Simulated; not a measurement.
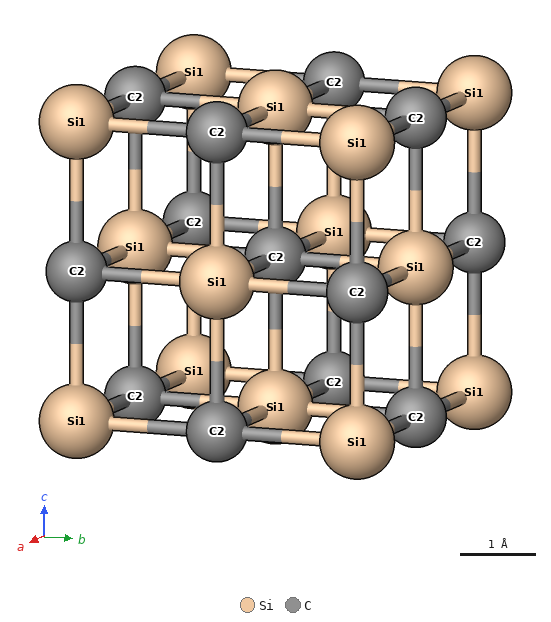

**Figure 1.** The structure as given in the input (ball-and-stick view of the cell 4 times as large as that of the calculation, set on its symmetry axes, seen slightly off an axis; atoms are numbered from 1 in the order of the input).

# Single-point calculation of SiC

- system: SiC (2 atoms in the cell)
- method: DFT, PBE, plane waves, PAW, no spin polarisation

The structure was built on a prototype by a generator; it need not be a known phase. Figures and captions count atoms from 1; the log counts them from 0 in places.

## Input
```yaml
crystal:
  lattice:
    - [0.0, 2.0285483633, 2.0285483633]
    - [2.0285483633, 0.0, 2.0285483633]
    - [2.0285483633, 2.0285483633, 0.0]
  atoms:
    - { symbol: Si, position: [0.0, 0.0, 0.0] }
    - { symbol: C, position: [0.5, 0.5, 0.5] }
basis:
  ecutwfc: 240.0
kpoints:
  mp_grid: { grid: [18, 18, 18] }
  band_path:
    path:
      - [[0.0, 0.0, 0.0], [0.5, 0.0, 0.5], [0.625, 0.25, 0.625]]
      - [[0.375, 0.375, 0.75], [0.0, 0.0, 0.0], [0.5, 0.5, 0.5], [0.5, 0.25, 0.75], [0.5, 0.0, 0.5]]
    npoints: 14
hamiltonian:
  xc: pbe
scf:
  occupations: { method: fermi_dirac, width: 0.15 }
  n_extra_bands: 6
output:
  forces: true
  stress: true
  eigenvalues: true
  populations: true
  dos: { projected: true, de: 0.02, nscf_kmesh: { grid: [27, 27, 27] } }
  bader: true
  write_density: true
  write_potential: true
  elf: true
  volumetric_format: npy
```

Hardware: 1 thread of Arm Neoverse V1, 24 GiB of memory available, shared host.

Command:
```bash
dft run input.yaml --threads 1 --pin off --max-ram 2560MiB --backend cpu --events-out ev --progress --plain --runs-dir out
```

## Output
```
Warning: basis.ecutwfc = 240 eV is below the records' recommended 420 eV, and the density's cutoff is lower with it unless basis.ecutrho_ratio is high enough to keep the records' density cutoff: compare with a run at a higher cutoff
scf.n_extra_bands = 6 over 4 filled bands (N_el = 8.0): the run solves 10 bands
Engine: dft, aarch64-unknown-linux-gnu
Pseudopotentials: kind: paw
Pseudopotential: Si, paw, valence charge 4, recommended cutoff 420 eV (normal), Si.paw
Pseudopotential: C, paw, valence charge 4, recommended cutoff 420 eV (normal), C.paw
Functional definition: PBE
  parameter kappa = 0.804
  parameter beta = 0.06672455060314922
  exchange = pbe_x(kappa = kappa, mu = beta*pi^2/3)
  correlation = pbe_c(beta = beta)
Crystal: 2 atoms, lattice volume = 16.695 Å³
Basis set: ecut = 240 eV, 137 PW (Γ), exchange–correlation on 30×30×30 points (8 copies of the dense FFT grid, shifted against one another)
Bands: 10, of which v1, the nominal top of the filled ones, is band 4 counted from 1 (3 counted from 0)
Symmetry: 48 space group operations
Space group: Fm-3m (ITA 225), of the structure as read, at distance tolerance 2.6e-5 Å
k-points: 195 of 5832
Non-local potential: Si, projectors of the file, l = 0: 2, l = 1: 2, l = 2: 2
Non-local potential: C, projectors of the file, l = 0: 2, l = 1: 2, l = 2: 1
PAW form: soft (Blöchl's): semilocal exchange-correlation on the pseudo side does not see the compensation charge
PAW one-centre angular grid: Si, 110 points (default); XC on 64 Gauss nodes
PAW one-centre angular grid: C, 110 points (default); XC on 64 Gauss nodes
Initial density: superposition of atomic densities (neutral atoms: chi_scale 0, normalization atom), corrected by the library's trained network
Initial wavefunctions: pseudopotential atomic-orbital guess
Functional: x = pbe(κ = 0.804, μ = 0.2195149727645171), c = pbe(β = 0.06672455060314922)
SCF iter   1: F=—  HF=-885.087856 eV  |F-HF|=—  |Δ(HF+E_count)|=         —  Δρ=1.97e-2  dr2=1.73e-2  ethr=1.77e-3  ⟨swp⟩=5.1  Hψ=12704  notcnv=0  defer=6
preconditioner: auto → none  [metal: Δε(μ)=0.019 eV  Ē_g=17.435 eV  σ=0.150 eV  W_gap=0.03  n_scr=0 (ndim 8)  ℏωp=25.7 eV  f_vac=0.000  D(μ)=0.27/eV (n_scr^D=0)]
SCF iter   2: F=—  HF=-885.090554 eV  |F-HF|=—  |Δ(HF+E_count)|=   2.70e-3  Δρ=9.42e-3  dr2=3.35e-3  ethr=2.16e-4  ⟨swp⟩=1.0  Hψ=3510  notcnv=0  defer=6
SCF iter   3: F=—  HF=-885.092277 eV  |F-HF|=—  |Δ(HF+E_count)|=   1.72e-3  Δρ=6.46e-4  dr2=2.41e-5  ethr=4.19e-5  ⟨swp⟩=2.4  Hψ=2518  notcnv=0  defer=6
SCF iter   4: F=—  HF=-885.092245 eV  |F-HF|=—  |Δ(HF+E_count)|=   3.23e-5  Δρ=5.14e-5  dr2=3.09e-7  ethr=3.02e-7  ⟨swp⟩=1.6  Hψ=2088  notcnv=0  defer=6
iter 5 did not close the SCF: its close was put off for the readings that it lacked (scf_convergence_deferred on its scf_iter line)
SCF iter   5: F=-885.092245 eV  HF=-885.092245 eV  |F-HF|=1.09e-10  |Δ(HF+E_count)|=   7.07e-9  Δρ=5.13e-6  dr2=2.87e-9  ethr=3.87e-9  ⟨swp⟩=2.0  Hψ=2436  notcnv=0  defer=6
SCF iter   6: F=-885.092245 eV  HF=-885.092245 eV  |F-HF|=7.73e-12  |Δ(HF+E_count)|=  9.77e-10  Δρ=2.57e-7  dr2=2.33e-12  ethr=3.59e-11  ⟨swp⟩=6.5  Hψ=9450  notcnv=0
SCF 1 converged in 6 iterations: F = -885.092245 eV  dr2 = 2.33e-12
  greatest PAW one-centre occupation: 0.645 electrons in one spin orbital (limit 2), on the C atom at site 1 (counted from 0), in its partial waves of l = 0
```

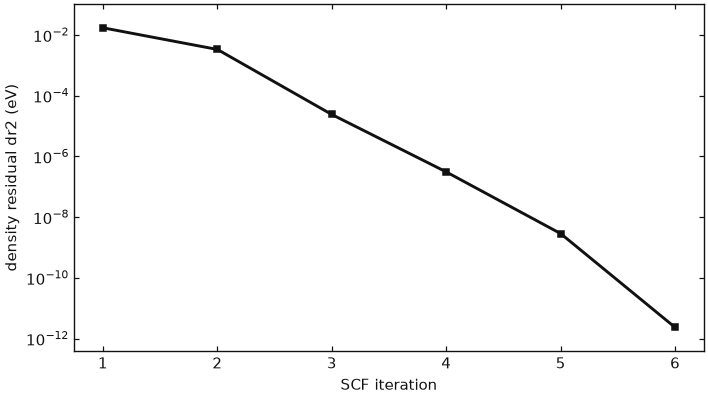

**Figure 2.** Convergence of the self-consistent field: density residual dr2 against the SCF iteration. The residual falls at every step.

```
NSCF: frozen V_eff on 86 k-points
NSCF: frozen V_eff on 560 k-points
SCF converged after 6 iterations
Free energy (F): -885.092245 eV
Harris-Foulkes:  -885.092245 eV  (|F-HF|=7.73e-12)
Internal energy: -885.072204 eV  (E = F + TS)
E sigma→0 (E₀):  -885.082224 eV
Entropy (-TS):   -0.020041 eV (-10.021 meV/atom)
Fermi energy:    14.061652 eV
--- Per-component energies (eV) ---
  E_band       = 54.535048
  E_kinetic    = 139.720006
  E_local      = -51.259938  (includes V_loc(G=0)·N_el)
  E_nonlocal   = 47.679027
  E_hartree    = 18.995466
  E_xc         = -106.985459
  E_vxc        = -111.540721  (∫ρ·V_xc dr)
  E_paw        = -610.972748  (= ΣΔE_a)
  E_vpaw       = -8.054482  (= ΣTr[D̂ρ^β])
  E_aug_tail   = 0.000228  (compensation charges beyond the density's cutoff)
  E_ewald      = -322.248785
  E_smearing   = -0.020041  (= −TS)
  E_closure    = -0.000000  (closes the sum)
  Σ components = -885.092245   (vs F -885.092245, Δ=0.00e0)
--- Forces (eV/Å), atoms counted from 1 ---
  atom   1  Si    -0.00000000     0.00000000     0.00000000
  atom   2  C      0.00000000    -0.00000000    -0.00000000
  max |Σ_I F_I| component: 3.12e-30 eV/Å
--- Stress (GPa, compression-positive) ---
        0.006455      -0.000000       0.000000
        0.000000       0.006455       0.000000
        0.000000      -0.000000       0.006455
  P = ⅓ Tr σ = 0.0065 GPa (0.065 kbar)
--- Band table (eV; the first three rows and the last of 195) ---
  k-point 0: bands = ["-4.4118", "14.0688", "14.0688", "14.0688", "21.2294", "23.0272", "23.0272", "23.0272", "26.8628", "26.8628"]
  k-point 1: bands = ["-4.3375", "13.6008", "14.0198", "14.0198", "21.3920", "22.9041", "23.1617", "23.1617", "25.8513", "25.8513"]
  k-point 2: bands = ["-4.1148", "12.4720", "13.8791", "13.8791", "21.4521", "23.0161", "23.3725", "23.3725", "24.7926", "24.7926"]
  k-point 194: bands = ["3.0595", "5.7981", "6.6070", "6.9982", "18.3692", "22.2442", "22.7557", "25.0242", "30.0524", "30.7521"]
--- Löwdin populations: 2 sites ---
  site symbol       q [e]
     0     Si      2.8679
     1      C      5.0211
  spilling = 0.013875 (of n_electrons = 8.000000)
--- Bader charges: 2 sites ---
  site symbol  charge [e]  shift [e]
     0     Si      2.6864     0.0231
     1      C     -2.6864     0.0231
  estimated error of the sums over rays = 6.1e-4 e
```

## File bader_charges.tsv
```
# site	symbol	x_ang	y_ang	z_ang	partial_charge_e	electrons	volume_ang3	relative_density_drop	shared_charge_e	partial_wave_shift_e
# quadrature_error_electrons = 6.1e-4
0	Si	0.0000	0.0000	0.0000	2.68639	11.31361	4.17	-	2.68639	0.02308
1	C	2.0285	2.0285	2.0285	-2.68639	8.68639	12.52	-	-2.68639	0.02308
```

## Summary

| quantity | value |
| --- | --- |
| outcome | converged |
| space group (tolerance 0.01 Å) | Fm-3m (225) |
| electrons treated | 8 |
| free energy | −885.0922 eV |
| Fermi energy | 14.062 eV |
| gap on the k-point mesh | none (metallic) |
| pressure | 0.01 GPa |
| largest force (length of the vector) | under 0.001 eV/Å |
| wall time | 16 s |
| peak memory | 0.27 GiB |

## Remarks

These settings are looser than, or depart from, a standard set-up, so the numbers are not reference values for this system. Results for this metal are sensitive to the k-point mesh. Warnings of the run: the cutoff is below the recommended one.
